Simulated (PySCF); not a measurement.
# Single-point calculation, with input and output: BH3O

- system: BH3O (BH2(OH))
- method: wB97X-V/STO-3G, RKS (PySCF 2.14.0)

A bond length was changed on purpose from its optimised value.

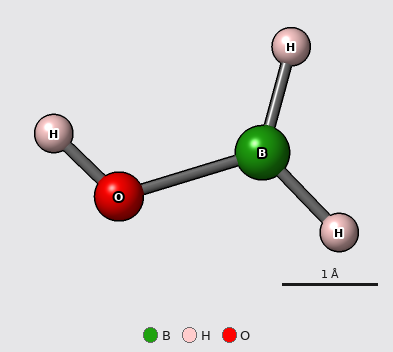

The structure as given in the input (ball-and-stick view, seen at a tilt).

### The input (input.py)
```python
from pyscf import gto, dft

mol = gto.M(
    atom='start.xyz',
    spin=0,
    verbose=3,
    max_memory=1860,
    basis='sto-3g',
)

mf = dft.RKS(mol, xc='wb97x-v')
mf.grids.level = 5
mf.conv_tol = 1e-10
mf.nlcgrids.level = 1
mf.kernel()
if not mf.converged:
    mf = mf.newton().run(mf.mo_coeff, mf.mo_occ)

etot = mf.e_tot
print('E = %.10f Eh' % etot)
```

### File start.xyz
```
5

B      0.357035     0.546678    -0.165089
H      1.489615     0.634238    -0.452199
H     -0.346845     1.495558    -0.137289
O     -0.159420    -0.918700     0.174490
H     -1.082200    -1.025180     0.410320
```

Command:
```bash
OMP_NUM_THREADS=1 python input.py
```

### The program's output
```
converged SCF energy = -100.467487583177
E = -100.4674875832 Eh
```

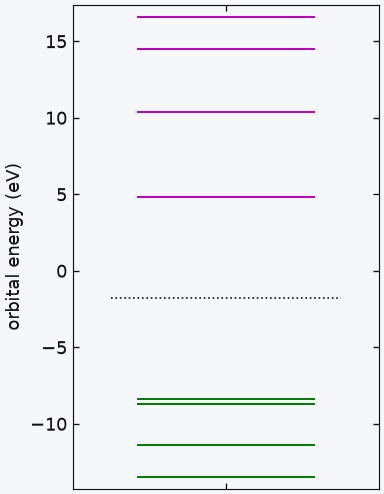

Orbital energies near the frontier; the dotted line parts filled from empty levels, and levels within 0.02 eV of each other stand side by side. Highest filled −8.38 eV, lowest empty 4.80 eV, 13.18 eV apart.

### Results in brief

```tsv
quantity	value
outcome	converged
total energy	−100.467488 hartree
basis functions	13
HOMO	−8.38 eV
LUMO	4.80 eV
dipole moment	1.41 D
hardware	1 thread of Intel Xeon @ 2.50GHz (Skylake/Cascade Lake), 16 GiB of memory available, shared host
wall time	25 s
peak memory	0.17 GiB
```
